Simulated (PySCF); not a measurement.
# C8H12: magnetic properties

What do calculations give for the magnetic properties of C8H12 (`C#C[C@@H]1CCC[C@H]1C`)?

Programs: PySCF 2.14.0, with routines of our own; each step states its level. All values are computed. Atoms count from 0.

### 1 The system as given

20 atoms, charge 0, multiplicity 1; geometry from: GFN2-xTB.

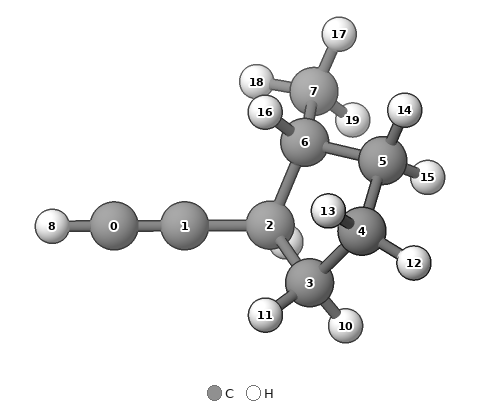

The starting geometry (carbon grey, hydrogen white).

### 2 Magnetic properties: GIAO PBE/pcSseg-1

Job settings and geometry (Å):

```
{"job": {"kind": "mag", "xc": "PBE", "basis": "pcSseg-1", "isotopologues": 2}, "charge": 0, "multiplicity": 1}
C      3.061342     0.685083    -0.690968
C      2.014786     0.384265    -0.194004
C      0.740611     0.007196     0.379333
C      0.506836    -1.522850     0.329622
C     -0.750926    -1.723270    -0.520612
C     -1.530849    -0.426791    -0.330227
C     -0.442049     0.645249    -0.387780
C     -0.864926     1.986446     0.191935
H      3.982551     0.949442    -1.117283
H      0.721349     0.351038     1.418980
H      0.346494    -1.906236     1.337760
H      1.367570    -2.040741    -0.092582
H     -1.314654    -2.605199    -0.218172
H     -0.479837    -1.834637    -1.571831
H     -2.297241    -0.280274    -1.090400
H     -2.009754    -0.416280     0.651200
H     -0.143125     0.788610    -1.431714
H     -1.706388     2.393200    -0.364936
H     -0.042878     2.697302     0.139897
H     -1.164063     1.879126     1.233292
```

Method: GIAO PBE/pcSseg-1 magnetisability, rotational g tensor and spin-rotation constants, non-relativistic, gas phase.

Run with:

```
$ OMP_NUM_THREADS=1 python excited_run.py task.json out
```

This one command runs all jobs of the session in turn.

The log of the run:

```text
coarse grid: 16128 points
cycle   1  E = -311.3353221696  dE =  7.218e-01  |g| = 6.871e-01  |ddm| = 4.164e+00
cycle   2  E = -311.1976911340  dE =  1.376e-01  |g| = 9.918e-01  |ddm| = 1.857e+00
cycle   3  E = -311.4616900816  dE = -2.640e-01  |g| = 1.603e-01  |ddm| = 1.237e+00
cycle   4  E = -311.4657103202  dE = -4.020e-03  |g| = 9.793e-02  |ddm| = 2.189e-01
cycle   5  E = -311.4679198347  dE = -2.210e-03  |g| = 2.968e-02  |ddm| = 8.201e-02
cycle   6  E = -311.4681312546  dE = -2.114e-04  |g| = 6.158e-03  |ddm| = 3.092e-02
cycle   7  E = -311.4681401192  dE = -8.865e-06  |g| = 1.423e-03  |ddm| = 6.265e-03
final grid: 154128 points
cycle   8  E = -311.5392772043  dE = -6.652e-05  |g| = 1.469e-02  |ddm| = 7.260e-02
cycle   9  E = -311.5391926711  dE =  8.453e-05  |g| = 2.319e-02  |ddm| = 3.834e-02
cycle  10  E = -311.5393293314  dE = -1.367e-04  |g| = 4.452e-03  |ddm| = 2.577e-02
cycle  11  E = -311.5393340076  dE = -4.676e-06  |g| = 1.369e-03  |ddm| = 4.179e-03
cycle  12  E = -311.5393344470  dE = -4.393e-07  |g| = 3.006e-04  |ddm| = 1.367e-03
cycle  13  E = -311.5393344690  dE = -2.204e-08  |g| = 4.601e-05  |ddm| = 2.947e-04
cycle  14  E = -311.5393344695  dE = -4.244e-10  |g| = 1.911e-05  |ddm| = 5.464e-05
converged SCF energy = -311.5393344695

Magnetisability tensor (1e-30 J/T^2)
    -1445.51      -15.70       23.01
      -15.70    -1434.28       -0.64
       23.01       -0.64    -1391.08
isotropic -1423.62   principal values   -1461.74  -1427.20  -1381.93
isotropic susceptibility -85.732 1e-6 cm^3/mol

Inertial axes            a          b          c
rot. const./GHz      2.7829     1.8301     1.2459
chi total           -87.596    -85.971    -83.630
chi diamagnetic    -578.641   -777.106  -1103.455
chi paramagnetic    491.045    691.135   1019.825
quadrupole/D A        1.335     -1.824      0.489
g nuclear            0.6390     0.5924     0.5935
g electronic        -0.6420    -0.5942    -0.5969
g total             -0.0030    -0.0018    -0.0034

Spin-rotation constants (kHz, H = +C I.J)
atom  isotope        aa         bb         cc
  8     1H        0.003     -0.211     -0.124
  9     1H       -0.310     -0.174      0.032
 10     1H       -0.274     -0.184      0.027
 11     1H       -0.147     -0.054     -0.121
 12     1H       -0.090     -0.096     -0.124
 13     1H       -0.288     -0.182      0.026
 14     1H       -0.150     -0.180     -0.039
 15     1H       -0.220     -0.211     -0.004
 16     1H       -0.269     -0.201      0.034
 17     1H       -0.152     -0.126     -0.088
 18     1H        0.015     -0.145     -0.140
 19     1H       -0.294     -0.201      0.010
  0    13C*       0.273      0.561      0.337
  1    13C*       0.135      0.727      0.433
  2    13C*       0.527      0.297      0.243
  3    13C*       0.450      0.290      0.280
  4    13C*       0.465      0.273      0.236
  5    13C*       0.486      0.307      0.269
  6    13C*       0.496      0.385      0.267
  7    13C*       0.482      0.253      0.187
* in the singly substituted isotopologue

Isotopologues: g along a, b, c
2H    at 8,9,10,11,12,1    -0.0024    -0.0016    -0.0029
13C   at 0                 -0.0030    -0.0017    -0.0033
```

It took 68 s on 1 thread of Arm Neoverse V1, shared host; peak memory 0.74 GiB.

Key values:

| quantity | value |
| --- | --- |
| magnetisability | -1424·10⁻³⁰ J/T² |
| molar susceptibility | -85.7·10⁻⁶ cm³/mol |
| rotational g (a, b, c) | -0.0030, -0.0018, -0.0034 |

Orbitals, density, ELF and potential are computed afterwards from the orbital file.

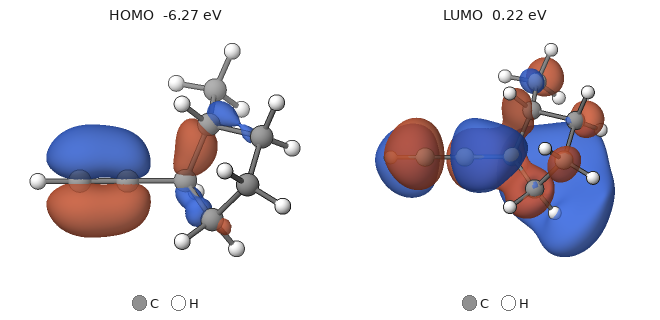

PBE/pcSseg-1 orbitals near the gap, drawn at the value that encloses 70 % of each; the two colours are the two signs.

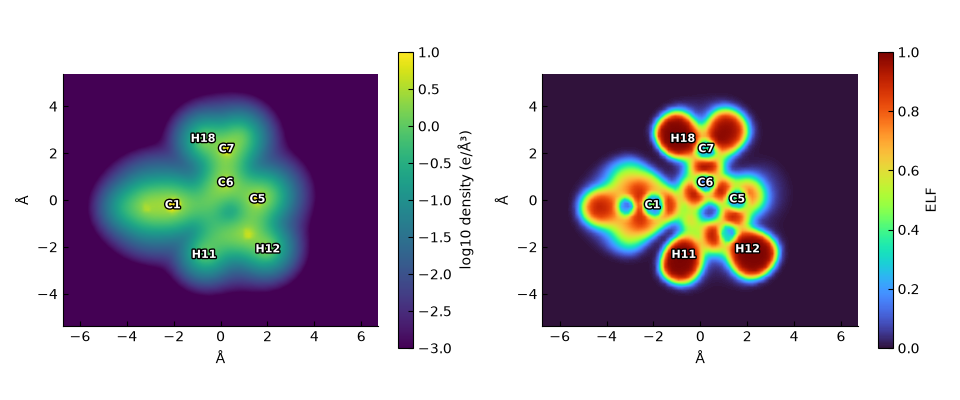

Density (left) and ELF (right) in a plane through or near 7 of the atoms.

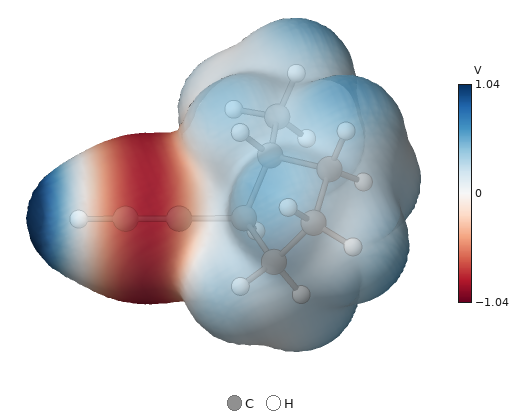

Electrostatic potential on the surface of density 0.002 e/bohr³; red is low, blue high. It runs from -0.91 V near C0 to 1.04 V near H8.

### 3 Magnetic properties: GIAO PBE0/6-31G

Settings changed since step 2:

```diff
@@ -1,2 +1,2 @@
-{"job": {"kind": "mag", "xc": "PBE", "basis": "pcSseg-1", "isotopologues": 2}, "charge": 0, "multiplicity": 1}
+{"job": {"kind": "mag", "xc": "PBE0", "basis": "6-31G", "scf": {"aux": "def2-qzvpp-jkfit"}}, "charge": 0, "multiplicity": 1}
 C      3.061342     0.685083    -0.690968
```

Level: GIAO PBE0/6-31G magnetisability, rotational g tensor and spin-rotation constants, non-relativistic, gas phase.

The log of the run:

```text
final grid: 154128 points
cycle   1  E = -311.5013112867  dE =  1.067e+00  |g| = 4.146e-01  |ddm| = 4.103e+00
cycle   2  E = -311.5080987070  dE = -6.787e-03  |g| = 3.964e-01  |ddm| = 9.969e-01
cycle   3  E = -311.5512921246  dE = -4.319e-02  |g| = 4.298e-02  |ddm| = 4.881e-01
cycle   4  E = -311.5515962463  dE = -3.041e-04  |g| = 2.843e-02  |ddm| = 8.994e-02
cycle   5  E = -311.5517553606  dE = -1.591e-04  |g| = 1.366e-02  |ddm| = 3.895e-02
cycle   6  E = -311.5518042591  dE = -4.890e-05  |g| = 1.206e-03  |ddm| = 1.443e-02
cycle   7  E = -311.5518046134  dE = -3.543e-07  |g| = 3.615e-04  |ddm| = 1.601e-03
cycle   8  E = -311.5518046478  dE = -3.442e-08  |g| = 3.455e-05  |ddm| = 5.459e-04
cycle   9  E = -311.5518046482  dE = -3.796e-10  |g| = 8.352e-06  |ddm| = 1.029e-04
converged SCF energy = -311.5518046482

Magnetisability tensor (1e-30 J/T^2)
    -1475.87      -11.77       18.73
      -11.77    -1470.42       -1.70
       18.73       -1.70    -1423.55
isotropic -1456.62   principal values   -1488.39  -1464.45  -1417.01
isotropic susceptibility -87.719 1e-6 cm^3/mol

Inertial axes            a          b          c
rot. const./GHz      2.7829     1.8301     1.2459
chi total           -89.305    -88.243    -85.610
chi diamagnetic    -576.278   -774.792  -1100.933
chi paramagnetic    486.973    686.549   1015.323
quadrupole/D A        1.398     -1.679      0.281
g nuclear            0.6390     0.5924     0.5935
g electronic        -0.6367    -0.5903    -0.5943
g total              0.0023     0.0022    -0.0007

Spin-rotation constants (kHz, H = +C I.J)
atom  isotope        aa         bb         cc
  8     1H       -0.009     -0.226     -0.132
  9     1H       -0.323     -0.187      0.021
 10     1H       -0.289     -0.194      0.016
 11     1H       -0.165     -0.073     -0.126
 12     1H       -0.114     -0.112     -0.131
 13     1H       -0.300     -0.191      0.015
 14     1H       -0.172     -0.193     -0.045
 15     1H       -0.235     -0.220     -0.010
 16     1H       -0.280     -0.206      0.024
 17     1H       -0.173     -0.140     -0.095
 18     1H       -0.008     -0.160     -0.146
 19     1H       -0.306     -0.214      0.002
  0    13C*       0.229      0.477      0.287
  1    13C*       0.099      0.620      0.370
  2    13C*       0.433      0.235      0.202
  3    13C*       0.365      0.230      0.230
  4    13C*       0.371      0.216      0.196
  5    13C*       0.389      0.242      0.224
  6    13C*       0.396      0.308      0.224
  7    13C*       0.390      0.203      0.152
* in the singly substituted isotopologue
```

It took 16 s on 1 thread of Arm Neoverse V1, shared host; peak memory 0.55 GiB.

Key values:

| quantity | value |
| --- | --- |
| magnetisability | -1457·10⁻³⁰ J/T² |
| molar susceptibility | -87.7·10⁻⁶ cm³/mol |
| rotational g (a, b, c) | 0.0023, 0.0022, -0.0007 |

### 4 Magnetic properties: GIAO B3LYP/6-31G

Settings changed since step 3:

```diff
@@ -1,2 +1,2 @@
-{"job": {"kind": "mag", "xc": "PBE0", "basis": "6-31G", "scf": {"aux": "def2-qzvpp-jkfit"}}, "charge": 0, "multiplicity": 1}
+{"job": {"kind": "mag", "xc": "B3LYP", "basis": "6-31G", "scf": {"guess": "random", "max_cycle": 82}}, "charge": 0, "multiplicity": 1}
 C      3.061342     0.685083    -0.690968
```

With the program's defaults for keys left out, this is: GIAO B3LYP/6-31G magnetisability, rotational g tensor and spin-rotation constants, non-relativistic, gas phase.

The log of the run:

```text
start from random orthonormal orbitals
final grid: 154128 points
cycle   1  E = -268.7486142213  dE = -1.327e+02  |g| = 8.653e+00  |ddm| = 1.586e+03
cycle   2  E = -175.9216062552  dE =  9.283e+01  |g| = 8.420e+00  |ddm| = 4.272e+02
cycle   3  E = -271.4391736545  dE = -9.552e+01  |g| = 6.771e+00  |ddm| = 4.322e+02
cycle   4  E = -295.8005953570  dE = -2.436e+01  |g| = 5.798e+00  |ddm| = 4.665e+01
cycle   5  E = -311.0548062227  dE = -1.525e+01  |g| = 1.708e+00  |ddm| = 2.285e+01
cycle   6  E = -311.6929325993  dE = -6.381e-01  |g| = 8.685e-01  |ddm| = 3.558e+00
cycle   7  E = -311.7492450102  dE = -5.631e-02  |g| = 7.541e-01  |ddm| = 1.873e+00
cycle   8  E = -311.9044737066  dE = -1.552e-01  |g| = 2.932e-01  |ddm| = 7.981e-01
cycle   9  E = -311.9059425334  dE = -1.469e-03  |g| = 3.064e-01  |ddm| = 4.499e-01
cycle  10  E = -311.9308818711  dE = -2.494e-02  |g| = 9.829e-02  |ddm| = 3.397e-01
cycle  11  E = -311.9336991173  dE = -2.817e-03  |g| = 1.650e-02  |ddm| = 1.497e-01
cycle  12  E = -311.9337714884  dE = -7.237e-05  |g| = 5.399e-03  |ddm| = 2.709e-02
cycle  13  E = -311.9337788259  dE = -7.338e-06  |g| = 1.414e-03  |ddm| = 7.074e-03
cycle  14  E = -311.9337793586  dE = -5.327e-07  |g| = 1.909e-04  |ddm| = 1.895e-03
cycle  15  E = -311.9337793673  dE = -8.662e-09  |g| = 7.878e-05  |ddm| = 3.809e-04
cycle  16  E = -311.9337793686  dE = -1.311e-09  |g| = 3.456e-05  |ddm| = 1.257e-04
cycle  17  E = -311.9337793689  dE = -2.842e-10  |g| = 1.369e-05  |ddm| = 6.323e-05
converged SCF energy = -311.9337793689

Magnetisability tensor (1e-30 J/T^2)
    -1452.04      -11.83       18.51
      -11.83    -1446.60       -1.65
       18.51       -1.65    -1404.46
isotropic -1434.37   principal values   -1464.78  -1440.82  -1397.49
isotropic susceptibility -86.379 1e-6 cm^3/mol

Inertial axes            a          b          c
rot. const./GHz      2.7829     1.8301     1.2459
chi total           -87.871    -86.806    -84.461
chi diamagnetic    -576.794   -775.437  -1101.614
chi paramagnetic    488.923    688.631   1017.153
quadrupole/D A        1.231     -1.625      0.394
g nuclear            0.6390     0.5924     0.5935
g electronic        -0.6392    -0.5921    -0.5954
g total             -0.0002     0.0004    -0.0018

Spin-rotation constants (kHz, H = +C I.J)
atom  isotope        aa         bb         cc
  8     1H       -0.008     -0.229     -0.134
  9     1H       -0.324     -0.187      0.023
 10     1H       -0.291     -0.195      0.018
 11     1H       -0.164     -0.070     -0.128
 12     1H       -0.112     -0.110     -0.133
 13     1H       -0.303     -0.192      0.017
 14     1H       -0.169     -0.194     -0.046
 15     1H       -0.232     -0.221     -0.010
 16     1H       -0.281     -0.207      0.025
 17     1H       -0.174     -0.137     -0.096
 18     1H       -0.006     -0.158     -0.148
 19     1H       -0.309     -0.213      0.003
  0    13C*       0.232      0.480      0.289
  1    13C*       0.105      0.628      0.376
  2    13C*       0.460      0.249      0.211
  3    13C*       0.388      0.246      0.241
  4    13C*       0.395      0.232      0.206
  5    13C*       0.414      0.258      0.234
  6    13C*       0.423      0.329      0.234
  7    13C*       0.411      0.217      0.162
* in the singly substituted isotopologue
```

Run time: 21 s. Hardware: 1 thread of Arm Neoverse V1, shared host; peak memory 0.58 GiB.

Despite a poor start guess, the SCF converged in 17 cycles.

From this job:

| quantity | value |
| --- | --- |
| magnetisability | -1434·10⁻³⁰ J/T² |
| molar susceptibility | -86.4·10⁻⁶ cm³/mol |
| rotational g (a, b, c) | -0.0002, 0.0004, -0.0018 |

### 5 Magnetic properties side by side

| level | ξ (10⁻³⁰ J/T²) | g(a) | g(b) | gap (eV) | functions | time |
| --- | --- | --- | --- | --- | --- | --- |
| GIAO PBE/pcSseg-1 | -1424 | -0.0030 | -0.0018 | 6.49 | 196 | 68 s |
| GIAO PBE0/6-31G | -1457 | 0.0023 | 0.0022 | 9.20 | 96 | 16 s |
| GIAO B3LYP/6-31G | -1434 | -0.0002 | 0.0004 | 8.67 | 96 | 21 s |

### 6 What came out

```
                                          quantity                      value
       magnetisability (step 2, GIAO PBE/pcSseg-1)           -1424·10⁻³⁰ J/T²
  molar susceptibility (step 2, GIAO PBE/pcSseg-1)         -85.7·10⁻⁶ cm³/mol
rotational g (a, b, c) (step 2, GIAO PBE/pcSseg-1)  -0.0030, -0.0018, -0.0034
             surface potential, least and greatest         -0.91 V and 1.04 V
                   magnetisability over the levels  -1457 to -1424·10⁻³⁰ J/T²
```

The magnetisability spreads by 2.3 % over 3 levels, from GIAO PBE0/6-31G (16 s) to GIAO PBE/pcSseg-1 (68 s); the runs took 16 s to 68 s. Vibrational averaging and real surroundings are missing from these values.
